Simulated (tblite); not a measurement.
## Run report: C₃H₄F₂GeO₂ (charge +1), geometry relaxation (part 1 of 4)

The run: geometry relaxation of C₃H₄F₂GeO₂, charge +1, multiplicity 2. Method and program: GFN2-xTB geometry optimisation, gas phase (tblite 0.8.0).

It belongs to a series of runs on one base structure; here: electron removed.

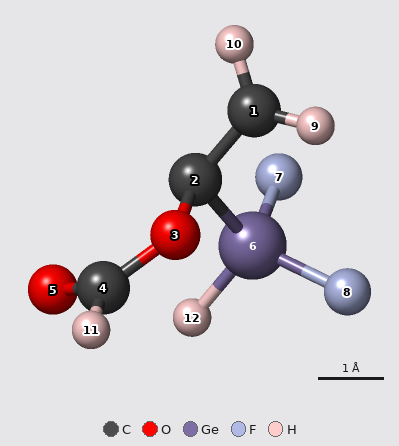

The structure as given in the input (ball-and-stick view, seen at a tilt; atoms are numbered from 1 in the order of the input). Sticks mark near contacts. Bond lengths as drawn: C–C 1.49 Å, C–Ge 1.96 Å, C–H 1.08 to 1.09 Å, C–O 1.25 to 1.42 Å, F–Ge 1.76 Å and Ge–H 1.55 Å.

## Input file
```
{"job": {"kind": "relax", "xc": "GFN2-xTB", "basis": "xTB"}, "charge": 1, "multiplicity": 2}
C     -0.087400     1.920600     0.034100
C     -0.177100     0.498300    -0.390300
O     -1.243100    -0.142500     0.297800
C     -1.830400    -1.316200    -0.174700
O     -1.436000    -1.869600    -1.224600
Ge     1.503000    -0.399500     0.050000
F      2.830300     0.405800    -0.784700
F      1.786200    -0.323400     1.790300
H      0.053900     2.183800     1.079000
H     -0.198000     2.705200    -0.704400
H     -2.635100    -1.779700     0.396800
H      1.434800    -1.883600    -0.395400
```

The first line tells a small driver script what to run in tblite; the rest is the geometry in Å.

Launch command:
```bash
OMP_NUM_THREADS=1 python <driver script> task.json out
```

## What the program printed
```
step      E/eV     max force
  0    -745.81487    5.284
  1    -746.35134    7.150
  2    -746.72842    1.932
  3    -746.86759    1.295
  4    -747.04539    0.983
  5    -747.14800    1.016
  6    -747.28753    0.986
  7    -747.37816    0.984
  8    -747.53007    1.237
  9    -747.64494    1.112
 10    -747.76798    0.795
 11    -747.86763    0.690
 12    -747.96407    0.676
 13    -748.02827    0.512
 14    -748.07807    1.014
 15    -748.12948    0.841
 16    -748.21706    0.795
 17    -748.34906    1.047
 18    -748.40296    0.790
 19    -748.48090    1.500
 20    -748.54235    0.889
 21    -748.56920    0.523
 22    -748.60141    0.462
 23    -748.62768    0.582
 24    -748.65416    0.438
 25    -748.66691    0.259
 26    -748.67623    0.299
 27    -748.68663    0.337
 28    -748.69823    0.292
 29    -748.70673    0.256
 30    -748.71284    0.240
 31    -748.71904    0.289
 32    -748.72415    0.253
 33    -748.72903    0.214
 34    -748.73254    0.180
 35    -748.73504    0.132
 36    -748.73673    0.121
 37    -748.73794    0.133
 38    -748.73910    0.115
 39    -748.74020    0.097
 40    -748.74115    0.099
 41    -748.74224    0.114
 42    -748.74369    0.132
 43    -748.74518    0.109
 44    -748.74623    0.069
 45    -748.74684    0.057
 46    -748.74731    0.061
 47    -748.74790    0.069
 48    -748.74853    0.071
 49    -748.74903    0.066
 50    -748.74936    0.055
 51    -748.74965    0.048
 52    -748.75000    0.059
 53    -748.75038    0.060
 54    -748.75070    0.047
 55    -748.75093    0.036
 56    -748.75107    0.038
 57    -748.75118    0.028
 58    -748.75125    0.026
 59    -748.75130    0.022
 60    -748.75135    0.021
 61    -748.75141    0.030
 62    -748.75148    0.037
 63    -748.75155    0.031
 64    -748.75160    0.015
 65    -748.75162    0.012
 66    -748.75164    0.010
 67    -748.75166    0.015
 68    -748.75169    0.016
 69    -748.75173    0.020
 70    -748.75176    0.022
 71    -748.75180    0.021
 72    -748.75184    0.019
 73    -748.75190    0.024
 74    -748.75198    0.027
 75    -748.75206    0.029
 76    -748.75213    0.035
 77    -748.75221    0.037
 78    -748.75232    0.041
 79    -748.75248    0.054
 80    -748.75265    0.055
 81    -748.75285    0.068
 82    -748.75313    0.089
 83    -748.75359    0.102
 84    -748.75432    0.103
 85    -748.75523    0.080
 86    -748.75602    0.054
 87    -748.75653    0.092
 88    -748.75568    0.154
 89    -748.75733    0.070
 90    -748.75782    0.067
 91    -748.75884    0.169
 92    -748.76091    0.069
 93    -748.76225    0.066
 94    -748.76106    0.173
 95    -748.76423    0.066
 96    -748.76496    0.067
 97    -748.76530    0.107
 98    -748.76662    0.052
 99    -748.76723    0.053
100    -748.76934    0.102
101    -748.76992    0.099
102    -748.77058    0.064
103    -748.77166    0.043
104    -748.77183    0.041
105    -748.77193    0.033
106    -748.77202    0.030
107    -748.77212    0.034
108    -748.77231    0.047
109    -748.77252    0.044
110    -748.77272    0.041
111    -748.77285    0.022
112    -748.77291    0.013
113    -748.77292    0.008
```

## Trajectory as extended XYZ (Å, eV, eV/Å), 66 of the 114 frames kept, from step=0 to step=113
```
12
Properties=species:S:1:pos:R:3:forces:R:3 step=0 energy=-745.81487
C    -0.0874    1.9206    0.0341   -0.0860  -2.9930  -1.1230
C    -0.1771    0.4983   -0.3903   -3.4250   2.8240   2.8660
O    -1.2431   -0.1425    0.2978    0.8700  -0.0460  -1.3940
C    -1.8304   -1.3162   -0.1747    2.5600  -1.7170  -4.0500
O    -1.4360   -1.8696   -1.2246   -1.0850   2.2830   3.8520
Ge    1.5030   -0.3995    0.0500    2.2010  -1.6960  -0.6110
F     2.8303    0.4058   -0.7847   -0.7980  -0.1740   0.5580
F     1.7862   -0.3234    1.7903   -0.3310   0.2790  -0.7640
H     0.0539    2.1838    1.0790   -0.5140   0.0490   0.0950
H    -0.1980    2.7052   -0.7044    0.5780   0.0690  -0.1210
H    -2.6351   -1.7797    0.3968   -0.0500   0.6850   0.4720
H     1.4348   -1.8836   -0.3954    0.0800   0.4370   0.2200
12
Properties=species:S:1:pos:R:3:forces:R:3 step=2 energy=-746.72842
C    -0.0886    1.8585    0.0092    0.2060   1.8480   0.5240
C    -0.2676    0.5634   -0.3143   -0.8800  -0.6870   0.3490
O    -1.2205   -0.1412    0.2660   -0.8390  -0.5680   0.6170
C    -1.8023   -1.3321   -0.2004    0.6380  -0.7490  -1.0390
O    -1.4317   -1.8503   -1.2050    0.1470   0.4730   0.6270
Ge    1.5599   -0.4436    0.0323    0.5620  -0.4930  -0.4170
F     2.8090    0.4016   -0.7693   -0.1890   0.0730   0.2290
F     1.7766   -0.3154    1.7669   -0.2340   0.1870  -0.7140
H     0.0367    2.1835    1.0759   -0.7200  -0.1080  -0.6190
H    -0.1784    2.7021   -0.7047    0.8910  -0.6010   0.2190
H    -2.6292   -1.7538    0.4072    0.3600   0.8440   0.2070
H     1.4373   -1.8735   -0.3897    0.0580  -0.2170   0.0170
12
Properties=species:S:1:pos:R:3:forces:R:3 step=3 energy=-746.86759
C    -0.0857    1.8793    0.0141   -0.0970   0.0390   0.2620
C    -0.2919    0.5607   -0.2992   -0.2230   0.3580   0.3950
O    -1.2293   -0.1485    0.2713   -0.8950  -0.4090   0.7140
C    -1.7969   -1.3392   -0.2034    0.5690  -0.6420  -0.9700
O    -1.4230   -1.8486   -1.2088    0.1570   0.3760   0.5680
Ge    1.5751   -0.4562    0.0238    0.1720  -0.2620  -0.3190
F     2.8035    0.4021   -0.7640   -0.0150   0.1570   0.1220
F     1.7719   -0.3117    1.7531   -0.1980   0.1640  -0.6480
H     0.0236    2.1817    1.0657   -0.6070   0.0960  -0.1360
H    -0.1625    2.6923   -0.7012    0.8310  -0.1470  -0.1600
H    -2.6221   -1.7370    0.4112    0.2390   0.6450   0.2100
H     1.4385   -1.8755   -0.3887    0.0650  -0.3760  -0.0390
12
Properties=species:S:1:pos:R:3:forces:R:3 step=5 energy=-747.14800
C    -0.0917    1.8917    0.0273   -0.4590  -0.8490  -0.0910
C    -0.3707    0.5888   -0.2291    0.1920  -0.0020   0.1180
O    -1.2834   -0.1768    0.3151    0.0580   0.2580   0.3030
C    -1.7692   -1.3706   -0.2251   -0.1730   0.3270   0.3340
O    -1.3772   -1.8431   -1.2225    0.4910  -0.1610  -0.1810
Ge    1.6156   -0.5017   -0.0136   -0.7910   0.1850  -0.2160
F     2.7932    0.4157   -0.7463    0.3870   0.3760  -0.1500
F     1.7497   -0.2929    1.6841   -0.0700   0.1050  -0.2360
H    -0.0418    2.1906    1.0518   -0.4460   0.5390   0.7370
H    -0.0751    2.6688   -0.7094    0.7980   0.0940  -0.3990
H    -2.5937   -1.6653    0.4315   -0.0590  -0.1540  -0.0440
H     1.4455   -1.9059   -0.3898    0.0730  -0.7190  -0.1740
12
Properties=species:S:1:pos:R:3:forces:R:3 step=7 energy=-747.37816
C    -0.1268    1.8810    0.0414   -0.1970   0.3180   0.1010
C    -0.4363    0.5980   -0.1558    0.3590  -0.0960   0.0940
O    -1.3321   -0.1898    0.3777    0.6240   0.3130  -0.4760
C    -1.7481   -1.3839   -0.2370   -0.2610   0.4580   0.5210
O    -1.3021   -1.8370   -1.2259    0.2070   0.1940   0.5340
Ge    1.5990   -0.5340   -0.0736   -0.5920   0.1680  -0.6220
F     2.8080    0.4548   -0.7381   -0.0300   0.0420  -0.0200
F     1.7220   -0.2662    1.5998   -0.0340   0.0430   0.1190
H    -0.1431    2.2367    1.0788   -0.3710   0.3480  -0.1650
H     0.0730    2.6378   -0.7353    0.4670  -0.6540   0.3980
H    -2.5711   -1.6101    0.4452   -0.3220  -0.8440  -0.3890
H     1.4589   -1.9879   -0.4033    0.1500  -0.2910  -0.0950
12
Properties=species:S:1:pos:R:3:forces:R:3 step=9 energy=-747.64494
C    -0.1757    1.8865    0.0615    0.4620   0.9550   0.2110
C    -0.4340    0.5995   -0.0984    0.2790   0.1760   0.1810
O    -1.3367   -0.1760    0.4070   -0.0050   0.0110  -0.3810
C    -1.7455   -1.3582   -0.2139    0.3500  -0.0230   0.0290
O    -1.2234   -1.8143   -1.1746   -0.1840   0.3910   0.8820
Ge    1.5174   -0.5366   -0.1709    0.3830  -0.1710  -0.2660
F     2.8251    0.4959   -0.7387   -0.6400  -0.3520   0.0550
F     1.6954   -0.2412    1.5344   -0.1530  -0.1100  -0.2540
H    -0.2617    2.3125    1.0995   -0.2530   0.0220  -0.9240
H     0.2402    2.5626   -0.7296   -0.0580  -0.7210   0.8440
H    -2.5832   -1.6402    0.4240   -0.3040  -0.6140  -0.3500
H     1.4832   -2.0913   -0.4265    0.1240   0.4360  -0.0260
12
Properties=species:S:1:pos:R:3:forces:R:3 step=10 energy=-747.76798
C    -0.1853    1.9024    0.0720    0.4600   0.4210   0.2390
C    -0.4153    0.6086   -0.0740    0.0750   0.2220   0.1620
O    -1.3317   -0.1647    0.4042   -0.3420   0.1490   0.0040
C    -1.7421   -1.3400   -0.1910    0.2580  -0.2580   0.0410
O    -1.1954   -1.7991   -1.1355   -0.0350   0.1570   0.4600
Ge    1.4867   -0.5370   -0.2161    0.6540  -0.3280   0.0280
F     2.8167    0.5033   -0.7399   -0.7030  -0.3710  -0.0130
F     1.6820   -0.2354    1.5062   -0.1890  -0.1760  -0.3930
H    -0.3130    2.3466    1.0878   -0.2130   0.0860  -0.7560
H     0.3021    2.5149   -0.7047    0.0040  -0.2760   0.5610
H    -2.5999   -1.6785    0.4026   -0.0560  -0.2280  -0.2840
H     1.4965   -2.1219   -0.4377    0.0880   0.6020  -0.0490
12
Properties=species:S:1:pos:R:3:forces:R:3 step=12 energy=-747.96407
C    -0.1818    1.9341    0.0981    0.2940  -0.4300  -0.0110
C    -0.4213    0.6482    0.0092   -0.1640  -0.1050  -0.1390
O    -1.3586   -0.1377    0.4183   -0.5310   0.2340   0.3470
C    -1.7206   -1.3287   -0.1451    0.0550  -0.0480  -0.0220
O    -1.1189   -1.7717   -1.0628    0.2830  -0.2130   0.0120
Ge    1.4815   -0.5774   -0.3049    0.1010  -0.3180   0.3850
F     2.7616    0.5038   -0.7398   -0.2940  -0.1230  -0.3010
F     1.6395   -0.2294    1.4094   -0.0570  -0.3110  -0.1020
H    -0.4423    2.4249    1.0338   -0.1180   0.4420  -0.1750
H     0.4509    2.4148   -0.6373    0.1360   0.3020   0.2370
H    -2.6169   -1.7268    0.3573    0.1820   0.0890  -0.0950
H     1.5282   -2.1547   -0.4622    0.1130   0.4820  -0.1380
12
Properties=species:S:1:pos:R:3:forces:R:3 step=14 energy=-748.07807
C    -0.1469    1.9412    0.1178   -0.5170  -0.6850   0.5410
C    -0.4484    0.6762    0.0683   -0.3240  -0.2830  -0.2530
O    -1.4173   -0.1057    0.4451   -0.1460  -0.0490   0.0160
C    -1.6960   -1.3227   -0.1113   -0.1270   0.2990  -0.0980
O    -1.0411   -1.7626   -0.9991    0.4450  -0.1100   0.1610
Ge    1.4953   -0.6379   -0.3457   -0.6860   0.1190   0.2940
F     2.6888    0.4903   -0.7616    0.1530   0.1840  -0.5010
F     1.6022   -0.2507    1.3288    0.1270  -0.3460   0.4850
H    -0.5485    2.5124    0.9596    0.0760   0.3200  -0.2680
H     0.5660    2.3516   -0.5515    0.5850   0.6050  -0.1950
H    -2.6157   -1.7568    0.3142    0.2200   0.1640   0.0480
H     1.5626   -2.1361   -0.4906    0.1950  -0.2180  -0.2300
12
Properties=species:S:1:pos:R:3:forces:R:3 step=16 energy=-748.21706
C    -0.1340    1.9235    0.1530    0.0410   0.1690  -0.1210
C    -0.4772    0.6770    0.0890   -0.2950   0.0140  -0.0110
O    -1.4730   -0.0871    0.4695    0.1690  -0.3110  -0.3770
C    -1.6837   -1.3007   -0.0938    0.0940   0.0200  -0.3030
O    -0.9619   -1.7603   -0.9352    0.1250   0.3030   0.5790
Ge    1.4610   -0.6705   -0.3577   -0.5250   0.4690   0.0070
F     2.6426    0.4894   -0.8099   -0.1050   0.0010  -0.3840
F     1.5824   -0.2887    1.2996    0.1770  -0.2830   0.7210
H    -0.6190    2.5954    0.8848    0.2220  -0.0660  -0.4120
H     0.6659    2.3311   -0.4801   -0.2160   0.0380   0.4940
H    -2.6022   -1.7744    0.2816    0.0870   0.1510   0.0710
H     1.6002   -2.1355   -0.5269    0.2260  -0.5050  -0.2650
12
Properties=species:S:1:pos:R:3:forces:R:3 step=17 energy=-748.34906
C    -0.1130    1.8954    0.1852   -0.1200   1.0200  -0.2040
C    -0.4964    0.6681    0.0783   -0.0400   0.3370   0.3090
O    -1.5181   -0.0700    0.4695    0.2090  -0.1310  -0.3900
C    -1.6796   -1.2683   -0.0777    0.2900  -0.7820  -0.4870
O    -0.8873   -1.7574   -0.8536   -0.2050   0.5410   0.6420
Ge    1.3987   -0.6741   -0.3396   -0.0900   0.1510  -0.2220
F     2.5868    0.4783   -0.8885   -0.4010  -0.1390  -0.1270
F     1.5787   -0.3555    1.3285    0.1270  -0.1540   0.5620
H    -0.6516    2.6757    0.7865    0.2600  -0.6010  -0.4200
H     0.7239    2.3369   -0.3844   -0.2090  -0.2940   0.4610
H    -2.5875   -1.8015    0.2457    0.0000   0.2960   0.0940
H     1.6466   -2.1283   -0.5760    0.1810  -0.2430  -0.2180
12
Properties=species:S:1:pos:R:3:forces:R:3 step=19 energy=-748.48090
C    -0.0952    1.9086    0.2232   -0.4520   1.4140  -0.2170
C    -0.5347    0.7020    0.1159    0.2150   0.1260   0.2850
O    -1.5805   -0.0371    0.4519    0.1210  -0.1040  -0.2670
C    -1.6588   -1.2626   -0.0465    0.5820  -0.2200  -0.4050
O    -0.7608   -1.7341   -0.7162   -0.6560   0.0120   0.3310
Ge    1.3217   -0.6984   -0.3448    0.4170  -0.3020   0.0610
F     2.4602    0.4512   -1.0051   -0.3310   0.0360   0.0080
F     1.5675   -0.4594    1.3690   -0.0150  -0.0500   0.0350
H    -0.7203    2.7738    0.6099    0.4280  -0.8610  -0.2870
H     0.8417    2.3069   -0.2107   -0.3190  -0.4230   0.4220
H    -2.5705   -1.8268    0.1913   -0.0510   0.2710   0.1420
H     1.7309   -2.1249   -0.6638    0.0600   0.1000  -0.1100
12
Properties=species:S:1:pos:R:3:forces:R:3 step=21 energy=-748.56920
C    -0.1063    1.9464    0.2154   -0.2340  -0.0190  -0.2590
C    -0.5417    0.7308    0.1473    0.2550  -0.0530   0.0340
O    -1.5864   -0.0304    0.4320    0.1080   0.0400  -0.0740
C    -1.6425   -1.2724   -0.0439   -0.1240   0.4450   0.0390
O    -0.7409   -1.7346   -0.6898   -0.0150  -0.4960  -0.1660
Ge    1.3282   -0.7170   -0.3446    0.2110  -0.2170   0.3010
F     2.4105    0.4423   -1.0289   -0.1220   0.2160  -0.0580
F     1.5657   -0.4856    1.3833   -0.0120  -0.0420  -0.0960
H    -0.7295    2.7686    0.5629   -0.1250   0.0980   0.0400
H     0.8620    2.2861   -0.1599   -0.0800  -0.1670   0.2420
H    -2.5714   -1.8155    0.1887    0.0480   0.2300   0.1150
H     1.7535   -2.1194   -0.6885    0.0910  -0.0350  -0.1180
12
Properties=species:S:1:pos:R:3:forces:R:3 step=23 energy=-748.62768
C    -0.1207    1.9706    0.2042   -0.1310  -0.0910   0.0140
C    -0.5383    0.7479    0.1774    0.2030  -0.1800  -0.1460
O    -1.6032   -0.0112    0.4111    0.2800   0.0900  -0.1310
C    -1.6288   -1.2479   -0.0420    0.0630  -0.3080  -0.1520
O    -0.7025   -1.7630   -0.6367   -0.4930   0.1690   0.2600
Ge    1.3372   -0.7586   -0.3189    0.0520   0.0080   0.0130
F     2.3302    0.4442   -1.0789   -0.1320   0.1890   0.0370
F     1.5589   -0.5347    1.3902    0.0560   0.0110   0.1180
H    -0.7665    2.8050    0.4845   -0.0090   0.0450  -0.0660
H     0.9003    2.2536   -0.0605   -0.1700  -0.0010   0.1480
H    -2.5632   -1.7982    0.1795    0.1250   0.3000   0.0220
H     1.7979   -2.1085   -0.7361    0.1550  -0.2340  -0.1180
```

Time and hardware: the GFN2-xTB geometry optimisation behind this (12 atoms in its input) took 0.54 s of wall time on one thread of Arm Neoverse V2, with a peak memory of 0.18 GiB. The host was shared with other jobs, which can slow a run.
